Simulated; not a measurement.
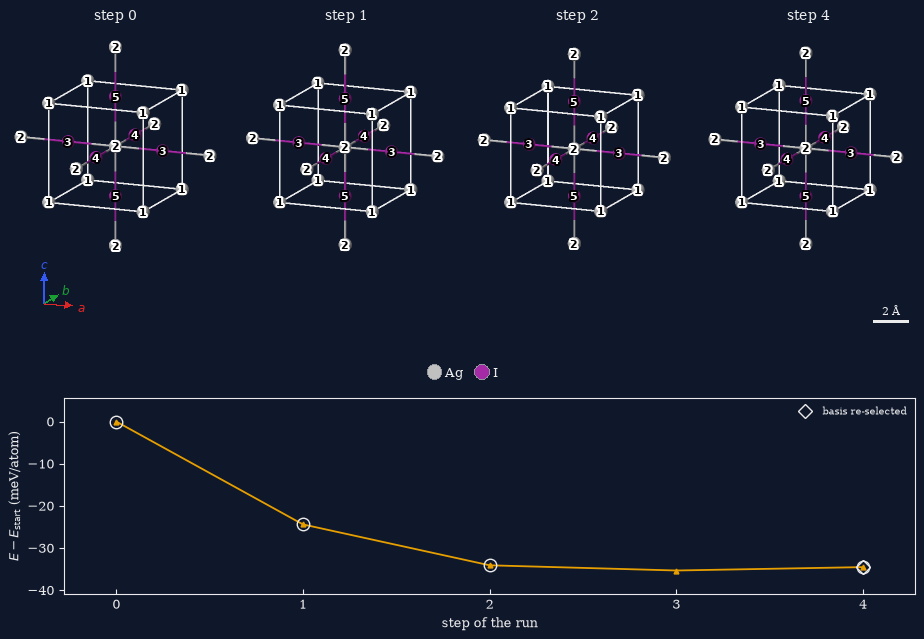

Frames of a relaxation of crystalline Ag2I3 (a generated structure, set up in Pm-3m) (coarse preliminary run), marked on the history of the run. The picture is a ball-and-stick view of the cell of the calculation, seen slightly off an axis.

All numbers below come from DFT PBE, scalar-relativistic, plane waves, PAW. Settings: plane-wave cutoff 420 eV; k-point mesh 4 × 4 × 4; occupations gaussian; smearing width 0.1 eV; no spin polarisation; cell and atoms relaxed; force threshold 0.04 eV/Å; at most 70 steps.

Question: What happens along the run?

Answer: No atom moves by more than 0.005 Å relative to the cell. The volume changes by −11.0 %, with a = b = c 5.959 → 5.732 Å (−3.8 %). Among the contacts that change: Ag2–I3 2.980 → 2.866 Å. The space group stays Pm-3m (No. 221). The energy falls by 34.5 meV per atom in 3 accepted moves (4 points after the start). All forces vanish by symmetry, so only the cell relaxes. The pressure goes from −2.04 to −0.08 GPa. The SCF was repeated once at an unchanged geometry on a basis and grid sized afresh for the cell, which shifted the energy by 0.8 meV per atom at most. Cost: 37 s on 1 thread of Arm Neoverse V2, with other jobs on the host, peak memory 0.46 GiB. Energy changes below include the shifts from bases selected anew. From step 0 to 1: volume −5.4 %, energy −24.4 meV per atom. From step 1 to 2: volume −8.3 %, energy −9.7 meV per atom. From step 2 to 4: volume +2.6 %, energy −0.4 meV per atom.

Limits of the set-up: an odd number of electrons was run without spin polarisation, which fails if the electron would localise.
